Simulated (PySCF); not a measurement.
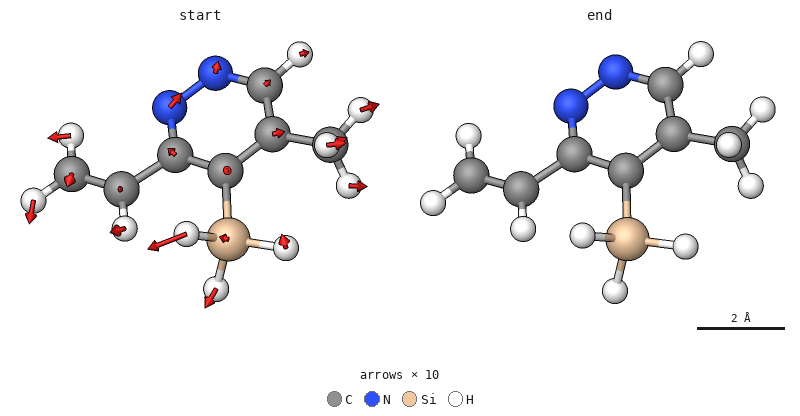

The structure of C$_{7}$H$_{10}$N$_{2}$Si before (left) and after (right) a relaxation, at one scale. The red arrows give the displacements, magnified 10 times.

A ball-and-stick model, seen at a tilt.

The start comes from GFN2-xTB. Its atoms were then displaced at random by about 0.01 Å.

Method: PBE0-D3(BJ)/def2-SVP geometry optimisation, gas phase (PySCF). 

What changed between the two?

Over 9 geometry steps the energy falls by 3.94 kcal/mol. The atom that moves furthest after the best rigid fit is an H atom (0.10 Å). Largest moves by element: H 0.10 Å, N 0.05 Å, C 0.04 Å, Si 0.03 Å. Near-neighbour distances that change, for instance: C–H 1.054 → 1.093 Å, H–Si 1.459 → 1.493 Å, C–C 1.360 → 1.337 Å, N–N 1.326 → 1.305 Å. Among the angles between lasting bonds that change: H–Si–H 112.6° → 108.6°, C–C–H 122.3° → 119.1°, C–C–N 112.8° → 115.6°. The run took 3.1 min on 1 thread of Arm Neoverse V2, with other jobs on the host.
